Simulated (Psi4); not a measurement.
# UPBE/def2-TZVP (core potential, sweep point 5) run of SnH3 (SMILES [SnH3])

What is the vertical ionisation energy of SnH3 at UPBE/def2-TZVP (core potential, sweep point 5)? 

The results are computed with Psi4 1.11.

4 further runs of the same task are left out: 4 set aside as unsound or not needed.

## Step 1: The molecule

SnH3 has 4 atoms, charge 0, and is taken as a doublet. SMILES: `[SnH3]`. The shape is that of a PBE0-D4/def2-TZVP optimisation.

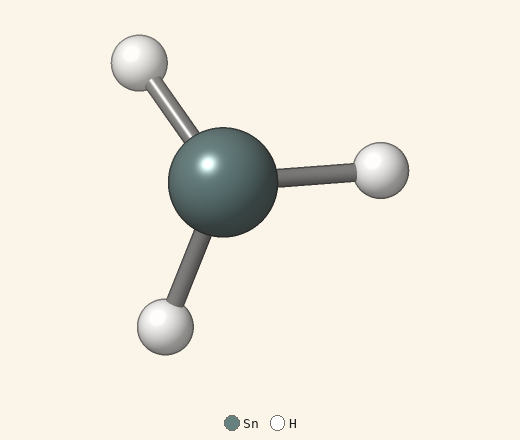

The structure, seen from a chosen angle (tin teal, hydrogen white).

## Step 2: The energy at UPBE/def2-TZVP (core potential, sweep point 5)

The input, job.inp:

```
memory 1600 mb

molecule {
  0 2
  Sn     0.280200    -0.211600    -0.271700
  H      1.055200     0.011000     1.241700
  H     -1.125000    -1.172200    -0.064000
  H     -0.154900     1.312500    -0.926300
  symmetry c1
}

set basis def2-TZVP
set reference uks
set puream true
set scf_type pk
set dft_radial_points 99
set dft_spherical_points 590
set d_convergence 1e-06
set e_convergence 1e-06
set maxiter 150

energy_value, wavefunction = energy("pbe", return_wfn=True)
print_variables()
```

Started as:

```console
$ psi4 -n 1 job.inp job.out
```

job.out:

```text
[...]
    !!!  WARNING: ECP capability is in beta. Please check occupations closely.  !!!
[...]
  Running in c1 symmetry.
[...]
  Nuclear repulsion =   20.933398960836097
[...]
  Multiplicity = 2
[...]
  Nalpha       = 13
  Nbeta        = 12
[...]
    Number of basis functions: 68
[...]
 WARNING: Atomic UHF is not converging! Try casting from a smaller basis or call Rob at CCMST.
   -------------------------
[...]
   @UKS iter   1:  -215.81989075528779   -9.53770e-01   9.68276e-03 ADIIS/DIIS
[...]
   @UKS iter   8:  -216.02694865310517   -6.81399e-09   3.10524e-07 DIIS
[...]
   @S^2 Observed:                7.512241854E-01
[...]
    Orbital Energies [Eh]
    ---------------------
    Alpha Occupied:
       1A     -4.893531     2A     -3.276796     3A     -3.271716
       4A     -3.271716     5A     -0.939172     6A     -0.939171
       7A     -0.938974     8A     -0.934216     9A     -0.934216
      10A     -0.468531    11A     -0.296374    12A     -0.296371
      13A     -0.188593
    Alpha Virtual:
      14A     -0.014599    15A     -0.002610    16A     -0.002607
      17A      0.074760    18A      0.074761    19A      0.078468
      20A      0.116365    21A      0.128543    22A      0.128543
      23A      0.228585    24A      0.269017    25A      0.269020
[...]
  @UKS Final Energy:  -216.02694865310517
   => Energetics <=
    Nuclear Repulsion Energy =             20.9333989608360973
    One-Electron Energy =                -419.5535549935974586
    Two-Electron Energy =                 201.6698686411221786
    DFT Exchange-Correlation Energy =     -19.0766612614659685
    Empirical Dispersion Energy =           0.0000000000000000
    VV10 Nonlocal Energy =                  0.0000000000000000
    Total Energy =                       -216.0269486531051655
[...]
 Multipole Moments:
 ------------------------------------------------------------------------------------
     Multipole            Electronic (a.u.)      Nuclear  (a.u.)        Total (a.u.)
 ------------------------------------------------------------------------------------
 L = 1.  Multiply by 2.5417464519 to convert [e a0] to [Debye]
 Dipole X            :          1.6680927           -1.6005023            0.0675904
 Dipole Y            :         -1.2310704            1.1810334           -0.0500370
 Dipole Z            :         -1.6700699            1.6023052           -0.0677647
 Magnitude           :                                                    0.1080010
[...]
```

Wall time 8.1 s (1 thread of Intel Xeon Platinum 8488C (Sapphire Rapids), shared host); peak memory 0.66 GiB.

## Step 3: The singlet cation

The input, calc.in:

```
memory 1.6 GB

molecule molecule1 {
  1 1
  Sn     0.280200    -0.211600    -0.271700
  H      1.055200     0.011000     1.241700
  H     -1.125000    -1.172200    -0.064000
  H     -0.154900     1.312500    -0.926300
  symmetry c1
}

set globals {
  basis                def2-TZVP
  puream               true
  scf_type             pk
  dft_radial_points    99
  dft_spherical_points 590
  d_convergence        1e-06
  e_convergence        1e-06
}

energy("pbe")
```

Started as:

```console
$ psi4 -n 1 calc.in calc.out
```

calc.out:

```text
[...]
    !!!  WARNING: ECP capability is in beta. Please check occupations closely.  !!!
[...]
  Running in c1 symmetry.
[...]
  Nuclear repulsion =   20.933398960836097
[...]
  Multiplicity = 1
[...]
  Nalpha       = 12
  Nbeta        = 12
[...]
    Number of basis functions: 68
[...]
 WARNING: Atomic UHF is not converging! Try casting from a smaller basis or call Rob at CCMST.
   -------------------------
[...]
   @RKS iter   1:  -215.61167338263277   -7.45552e-01   7.97640e-03 ADIIS/DIIS
[...]
   @RKS iter   7:  -215.72106075658891   -7.12586e-09   5.32412e-07 DIIS
[...]
    Orbital Energies [Eh]
    ---------------------
    Doubly Occupied:
       1A     -5.182841     2A     -3.573837     3A     -3.556911
       4A     -3.556911     5A     -1.232192     6A     -1.228665
       7A     -1.228665     8A     -1.215996     9A     -1.215996
      10A     -0.721097    11A     -0.535317    12A     -0.535314
[...]
  @RKS Final Energy:  -215.72106075658891
   => Energetics <=
    Nuclear Repulsion Energy =             20.9333989608360973
    One-Electron Energy =                -412.6021426640178333
    Two-Electron Energy =                 194.7734865677059020
    DFT Exchange-Correlation Energy =     -18.8258036211130637
    Empirical Dispersion Energy =           0.0000000000000000
    VV10 Nonlocal Energy =                  0.0000000000000000
    Total Energy =                       -215.7210607565889120
[...]
 Multipole Moments:
 ------------------------------------------------------------------------------------
     Multipole            Electronic (a.u.)      Nuclear  (a.u.)        Total (a.u.)
 ------------------------------------------------------------------------------------
 L = 1.  Multiply by 2.5417464519 to convert [e a0] to [Debye]
 Dipole X            :          1.7873180           -1.6005023            0.1868157
 Dipole Y            :         -1.3190183            1.1810334           -0.1379849
 Dipole Z            :         -1.7894234            1.6023052           -0.1871182
 Magnitude           :                                                    0.2982502
[...]
```

Wall time 5.7 s (1 thread of Intel Xeon Platinum 8488C (Sapphire Rapids), shared host); peak memory 0.66 GiB.

## Step 4: What came out

At UPBE/def2-TZVP (core potential, sweep point 5):

```
                                          quantity          value
                        doublet SnH3: total energy  -216.02695 Eh
                       doublet SnH3: dipole moment         0.27 D
  doublet SnH3: HOMO energy (highest over α and β)       -5.13 eV
   doublet SnH3: LUMO energy (lowest over α and β)       -3.96 eV
                                doublet SnH3: ⟨S²⟩          0.751
                      singlet cation: total energy  -215.72106 Eh
                       singlet cation: HOMO energy      -14.57 eV
                       singlet cation: LUMO energy      -11.49 eV
                     singlet cation: HOMO–LUMO gap        3.07 eV
vertical ionisation energy (to the singlet cation)       8.324 eV
```

**Reading.** The vertical ionisation energy comes to 8.32 eV (192 kcal/mol). Only the singlet of the ionised species was computed; a triplet could lie lower.
